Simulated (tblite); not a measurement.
**Run report: C3H11PSi2 (charge −1), geometry relaxation (part 4 of 4)**

The same run, continued: C3H11PSi2, charge −1, multiplicity 2; GFN2-xTB geometry optimisation, gas phase (tblite 0.8.0). It belongs to a series of runs on one base structure; here: electron added.

Geometry of the input (Å):
```
C  -3.0578  -0.9886  0.2795
C  -1.9569  -0.1287  -0.3074
C  -0.5976  -0.7620  0.0408
Si 0.8028  0.2616  -0.6610
Si 2.7410  -0.4908  0.1343
P  0.5361  2.3225  0.0660
H  -2.7005  -2.0219  0.4239
H  -3.4264  -0.5888  1.2507
H  -1.9506  0.8556  0.2364
H  -0.5987  -1.7423  -0.4712
H  -0.4788  -0.9386  1.1247
H  0.7489  0.2378  -2.1372
H  2.9136  0.0995  1.4659
H  2.7965  -1.9452  0.2922
H  3.7993  -0.1128  -0.8060
H  1.2680  3.2487  -0.7860
H  -0.8457  2.7059  0.1434
```

**Trajectory as extended XYZ, continued**
```
17
Properties=species:S:1:pos:R:3:forces:R:3 step=111 energy=-492.96118
C    -2.9148   -0.8906    0.0552   -0.0010   0.0000   0.0120
C    -1.8448   -0.3207    0.5971    0.0040   0.0240  -0.0180
C    -0.4718   -0.8267    0.5500   -0.0130  -0.0150   0.0210
Si    0.6072    0.2248   -0.7108   -0.0110   0.0090   0.0070
Si    2.7503   -0.3225    0.1542    0.0000  -0.0040  -0.0020
P     0.3074    2.3432    0.0659   -0.0040   0.0110   0.0020
H    -2.8536   -1.8507   -0.4353    0.0030   0.0030   0.0060
H    -3.8883   -0.4231    0.0678    0.0060  -0.0110   0.0000
H    -1.9446    0.6575    1.0638    0.0010  -0.0280  -0.0010
H    -0.4349   -1.8703    0.2305   -0.0300   0.0010  -0.0050
H    -0.0043   -0.7571    1.5345   -0.0080   0.0060  -0.0070
H    -0.5524    0.2661   -1.7835    0.0070   0.0110   0.0010
H     3.6410   -0.3210    1.3748    0.0190  -0.0080   0.0050
H     2.8460   -1.7750   -0.1655    0.0170   0.0060  -0.0090
H     3.7142    0.3100   -0.7888    0.0120  -0.0040   0.0060
H     1.4687    2.8094   -0.5023    0.0030   0.0020  -0.0070
H    -0.4322    2.7588   -1.0186   -0.0050  -0.0030  -0.0130
17
Properties=species:S:1:pos:R:3:forces:R:3 step=114 energy=-492.96180
C    -2.9205   -0.8922    0.0569   -0.0040   0.0070   0.0070
C    -1.8483   -0.3215    0.5935   -0.0170   0.0070  -0.0080
C    -0.4761   -0.8291    0.5520   -0.0220   0.0150  -0.0180
Si    0.6093    0.2228   -0.7047   -0.0190  -0.0030   0.0020
Si    2.7544   -0.3239    0.1570    0.0160  -0.0030  -0.0150
P     0.3096    2.3449    0.0631   -0.0050  -0.0010   0.0230
H    -2.8617   -1.8535   -0.4318    0.0020   0.0060   0.0060
H    -3.8935   -0.4229    0.0713    0.0170  -0.0180  -0.0050
H    -1.9464    0.6556    1.0609   -0.0080   0.0040   0.0010
H    -0.4408   -1.8723    0.2315   -0.0110   0.0010   0.0130
H    -0.0174   -0.7549    1.5396    0.0220  -0.0220  -0.0040
H    -0.5452    0.2689   -1.7843    0.0090   0.0030   0.0120
H     3.6534   -0.3264    1.3733    0.0050  -0.0160   0.0020
H     2.8585   -1.7736   -0.1795    0.0160   0.0280   0.0030
H     3.7144    0.3257   -0.7811   -0.0070  -0.0120   0.0120
H     1.4717    2.8048   -0.5062    0.0150   0.0100  -0.0100
H    -0.4283    2.7596   -1.0224   -0.0080  -0.0060  -0.0200
17
Properties=species:S:1:pos:R:3:forces:R:3 step=117 energy=-492.96243
C    -2.9275   -0.8904    0.0598   -0.0060  -0.0040  -0.0080
C    -1.8535   -0.3161    0.5876    0.0010  -0.0020   0.0110
C    -0.4847   -0.8317    0.5554    0.0140   0.0050  -0.0100
Si    0.6088    0.2128   -0.7009   -0.0010  -0.0060   0.0060
Si    2.7605   -0.3257    0.1558    0.0000   0.0100   0.0140
P     0.3149    2.3373    0.0665    0.0060   0.0060  -0.0180
H    -2.8733   -1.8596   -0.4123    0.0110  -0.0140  -0.0080
H    -3.8973   -0.4171    0.0617   -0.0190   0.0050   0.0080
H    -1.9452    0.6666    1.0415   -0.0220   0.0390   0.0080
H    -0.4565   -1.8771    0.2420    0.0040  -0.0030   0.0050
H    -0.0277   -0.7550    1.5441    0.0100  -0.0180  -0.0140
H    -0.5412    0.2601   -1.7840    0.0040   0.0100   0.0100
H     3.6618   -0.3361    1.3722   -0.0070  -0.0170  -0.0040
H     2.8917   -1.7649   -0.2091    0.0100   0.0090   0.0000
H     3.7106    0.3580   -0.7657    0.0000  -0.0010  -0.0070
H     1.4772    2.7957   -0.5075   -0.0070  -0.0020   0.0040
H    -0.4256    2.7553   -1.0181    0.0040  -0.0180   0.0030
17
Properties=species:S:1:pos:R:3:forces:R:3 step=119 energy=-492.96275
C    -2.9324   -0.8894    0.0613    0.0030   0.0000  -0.0040
C    -1.8581   -0.3125    0.5860    0.0120   0.0070   0.0030
C    -0.4895   -0.8310    0.5564    0.0090  -0.0090   0.0100
Si    0.6091    0.2067   -0.6992    0.0090   0.0050   0.0060
Si    2.7651   -0.3264    0.1558   -0.0220   0.0120   0.0140
P     0.3178    2.3322    0.0674    0.0040  -0.0030  -0.0110
H    -2.8788   -1.8618   -0.4045    0.0110  -0.0100  -0.0020
H    -3.9020   -0.4156    0.0596   -0.0170   0.0070   0.0080
H    -1.9484    0.6750    1.0317   -0.0180   0.0130   0.0040
H    -0.4641   -1.8779    0.2473    0.0010   0.0000   0.0000
H    -0.0317   -0.7541    1.5449   -0.0030  -0.0100  -0.0120
H    -0.5398    0.2556   -1.7823    0.0030   0.0110   0.0030
H     3.6670   -0.3437    1.3705   -0.0040  -0.0120   0.0110
H     2.9131   -1.7584   -0.2256    0.0020  -0.0110  -0.0050
H     3.7093    0.3749   -0.7563    0.0080   0.0130  -0.0210
H     1.4797    2.7897   -0.5072   -0.0020   0.0000   0.0000
H    -0.4234    2.7486   -1.0168    0.0020  -0.0120  -0.0030
17
Properties=species:S:1:pos:R:3:forces:R:3 step=122 energy=-492.96297
C    -2.9334   -0.8898    0.0606    0.0050  -0.0010   0.0010
C    -1.8602   -0.3125    0.5882   -0.0030   0.0030   0.0030
C    -0.4905   -0.8298    0.5569   -0.0070   0.0050  -0.0030
Si    0.6100    0.2082   -0.6964    0.0080   0.0030  -0.0030
Si    2.7657   -0.3260    0.1573    0.0000   0.0070  -0.0010
P     0.3169    2.3352    0.0641    0.0000  -0.0030   0.0030
H    -2.8760   -1.8595   -0.4117    0.0040   0.0100   0.0080
H    -3.9057   -0.4196    0.0651    0.0090  -0.0060  -0.0010
H    -1.9554    0.6727    1.0398   -0.0010  -0.0100  -0.0050
H    -0.4641   -1.8763    0.2466   -0.0040   0.0010  -0.0050
H    -0.0331   -0.7548    1.5449    0.0040  -0.0050   0.0100
H    -0.5366    0.2595   -1.7811    0.0000   0.0050   0.0010
H     3.6709   -0.3479    1.3699   -0.0060  -0.0060   0.0110
H     2.9141   -1.7581   -0.2259   -0.0050  -0.0070  -0.0040
H     3.7112    0.3737   -0.7573   -0.0070   0.0080  -0.0050
H     1.4801    2.7911   -0.5081    0.0040   0.0020  -0.0050
H    -0.4211    2.7460   -1.0238    0.0000  -0.0060  -0.0060
17
Properties=species:S:1:pos:R:3:forces:R:3 step=125 energy=-492.96307
C    -2.9331   -0.8904    0.0624    0.0010   0.0020   0.0040
C    -1.8596   -0.3113    0.5869   -0.0020  -0.0050   0.0020
C    -0.4907   -0.8301    0.5550    0.0070   0.0020   0.0020
Si    0.6116    0.2099   -0.6957    0.0000  -0.0030   0.0000
Si    2.7657   -0.3250    0.1585    0.0110  -0.0080   0.0000
P     0.3179    2.3368    0.0643    0.0030   0.0040  -0.0040
H    -2.8755   -1.8616   -0.4058    0.0020  -0.0040  -0.0010
H    -3.9056   -0.4212    0.0664    0.0010   0.0000  -0.0020
H    -1.9544    0.6748    1.0354    0.0020   0.0020   0.0020
H    -0.4661   -1.8762    0.2423   -0.0030   0.0050  -0.0080
H    -0.0337   -0.7602    1.5440    0.0010   0.0030   0.0010
H    -0.5341    0.2626   -1.7813    0.0000   0.0020   0.0000
H     3.6704   -0.3502    1.3724   -0.0080   0.0000   0.0000
H     2.9126   -1.7584   -0.2239   -0.0070   0.0040  -0.0030
H     3.7115    0.3729   -0.7583   -0.0090   0.0040   0.0060
H     1.4795    2.7940   -0.5111   -0.0030  -0.0020  -0.0010
H    -0.4234    2.7459   -1.0225    0.0040  -0.0070   0.0000
17
Properties=species:S:1:pos:R:3:forces:R:3 step=128 energy=-492.96314
C    -2.9338   -0.8902    0.0630    0.0030   0.0000   0.0020
C    -1.8605   -0.3105    0.5872    0.0050   0.0010  -0.0010
C    -0.4915   -0.8298    0.5565   -0.0010  -0.0030   0.0010
Si    0.6126    0.2078   -0.6948   -0.0070   0.0010   0.0030
Si    2.7675   -0.3254    0.1584   -0.0110  -0.0080   0.0010
P     0.3192    2.3353    0.0639    0.0010   0.0010   0.0020
H    -2.8762   -1.8625   -0.4031    0.0030  -0.0020   0.0000
H    -3.9059   -0.4204    0.0646   -0.0010   0.0000   0.0010
H    -1.9552    0.6768    1.0330    0.0030   0.0010   0.0040
H    -0.4691   -1.8756    0.2429    0.0050   0.0040  -0.0010
H    -0.0348   -0.7603    1.5458   -0.0020   0.0000  -0.0070
H    -0.5332    0.2616   -1.7801    0.0000   0.0010  -0.0020
H     3.6696   -0.3537    1.3734    0.0000   0.0010  -0.0010
H     2.9172   -1.7564   -0.2309   -0.0030   0.0020  -0.0030
H     3.7083    0.3812   -0.7558    0.0020   0.0040   0.0070
H     1.4808    2.7916   -0.5117    0.0010   0.0010  -0.0040
H    -0.4219    2.7426   -1.0233    0.0020  -0.0040  -0.0030
17
Properties=species:S:1:pos:R:3:forces:R:3 step=131 energy=-492.96318
C    -2.9326   -0.8900    0.0619   -0.0010   0.0000  -0.0010
C    -1.8607   -0.3111    0.5897   -0.0050   0.0020   0.0000
C    -0.4915   -0.8293    0.5586   -0.0030   0.0030  -0.0050
Si    0.6115    0.2078   -0.6935   -0.0010   0.0020  -0.0020
Si    2.7666   -0.3265    0.1583   -0.0080   0.0090   0.0010
P     0.3186    2.3361    0.0622    0.0020   0.0040  -0.0020
H    -2.8735   -1.8603   -0.4086    0.0030   0.0040   0.0040
H    -3.9053   -0.4210    0.0638    0.0020  -0.0020   0.0010
H    -1.9573    0.6743    1.0397    0.0040  -0.0020   0.0000
H    -0.4686   -1.8747    0.2444    0.0060  -0.0040   0.0010
H    -0.0347   -0.7590    1.5475    0.0030  -0.0030   0.0020
H    -0.5341    0.2617   -1.7787   -0.0020  -0.0010  -0.0010
H     3.6696   -0.3550    1.3733   -0.0020  -0.0030  -0.0050
H     2.9156   -1.7560   -0.2345    0.0010  -0.0050  -0.0020
H     3.7064    0.3836   -0.7549    0.0000  -0.0010   0.0100
H     1.4819    2.7907   -0.5115    0.0000  -0.0010  -0.0010
H    -0.4189    2.7408   -1.0286    0.0010  -0.0010   0.0000
17
Properties=species:S:1:pos:R:3:forces:R:3 step=134 energy=-492.96324
C    -2.9322   -0.8901    0.0627   -0.0020   0.0030  -0.0010
C    -1.8607   -0.3103    0.5904   -0.0020  -0.0030   0.0000
C    -0.4920   -0.8293    0.5588    0.0040  -0.0010   0.0020
Si    0.6105    0.2083   -0.6924    0.0050   0.0020  -0.0030
Si    2.7646   -0.3266    0.1592    0.0040   0.0050   0.0010
P     0.3197    2.3377    0.0614   -0.0010   0.0000  -0.0050
H    -2.8717   -1.8610   -0.4061    0.0010   0.0010   0.0010
H    -3.9049   -0.4215    0.0624   -0.0020   0.0000   0.0030
H    -1.9561    0.6754    1.0399   -0.0010  -0.0020  -0.0010
H    -0.4684   -1.8741    0.2429   -0.0010  -0.0040   0.0000
H    -0.0350   -0.7615    1.5478    0.0030   0.0010   0.0030
H    -0.5348    0.2618   -1.7780   -0.0020   0.0000  -0.0010
H     3.6691   -0.3585    1.3734   -0.0070  -0.0050  -0.0040
H     2.9152   -1.7550   -0.2385    0.0010   0.0010   0.0000
H     3.7045    0.3880   -0.7503   -0.0010  -0.0010   0.0060
H     1.4829    2.7903   -0.5139    0.0010   0.0000  -0.0010
H    -0.4177    2.7385   -1.0306   -0.0010   0.0050   0.0010
```

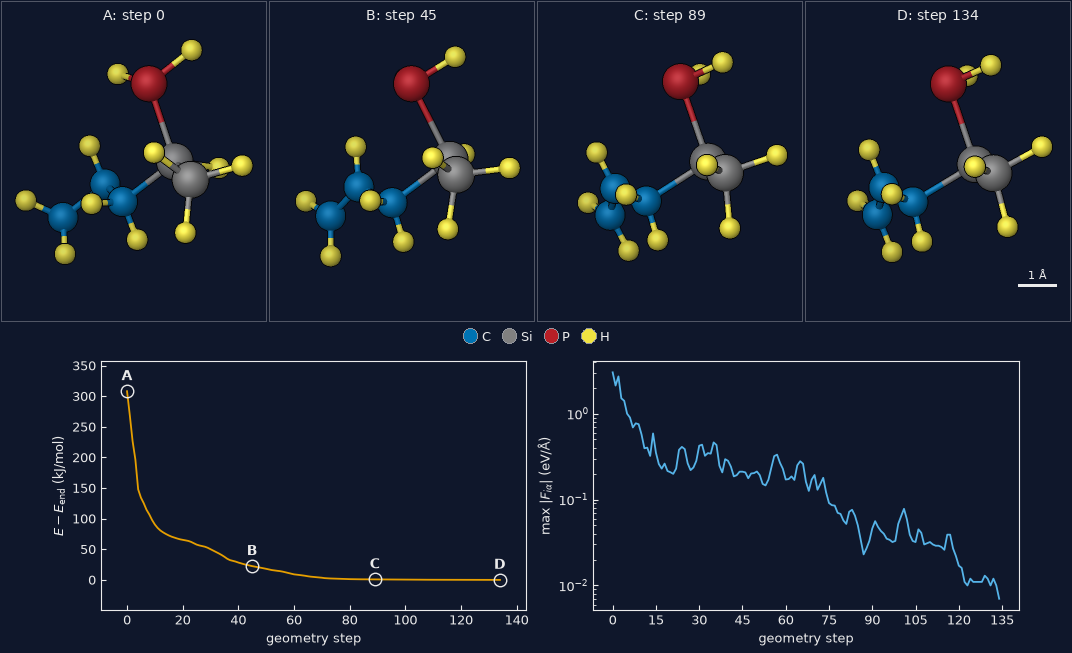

Frames of the relaxation (ball-and-stick view, seen at a tilt) above the curves, on which the letters mark them (steps are counted from 0).

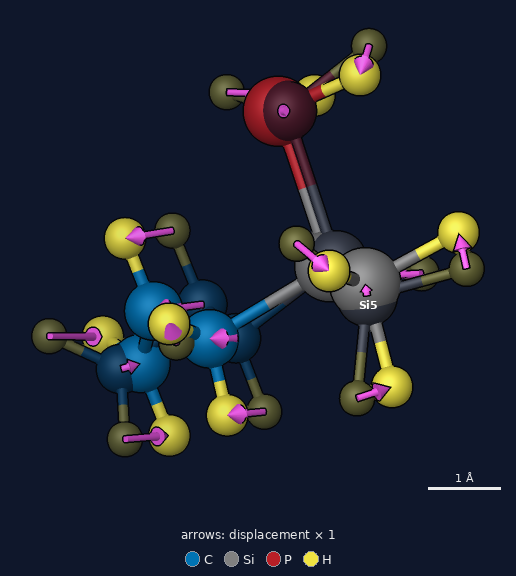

Start (faint) and end (solid) with the displacements as pink arrows, at true length (ball-and-stick view, seen at a tilt). The two geometries are laid on each other by the best rigid fit. The largest move after the best rigid fit is that of H8, 1.33 Å. By element the largest moves are H 1.33 Å, C 0.90 Å, P 0.22 Å, Si 0.19 Å. Distances before and after: C1–C2 1.515 → 1.328 Å, Si4–Si5 2.226 → 2.377 Å, Si4–H12 1.477 → 1.579 Å, C3–Si4 1.871 → 1.964 Å. Among the angles that change: Si5–Si4–H12 112.5° → 155.7°, Si4–Si5–H13 106.9° → 146.4°, H16–P6–H17 110.2° → 91.5°. The energy falls by 308.1 kJ/mol in 134 geometry steps. The largest force component goes from 3 to 0.007 eV/Å. (Atoms are counted from 1 in the order of the input.)

**Results in brief**

```json
{"quantity": "outcome", "value": "converged"}
{"quantity": "total energy", "value": "−492.9632 eV"}
{"quantity": "wall time", "value": "1.3 s"}
{"quantity": "peak memory", "value": "0.17 GiB"}
```

Hardware: one thread of Arm Neoverse V1. The host was shared with other jobs.
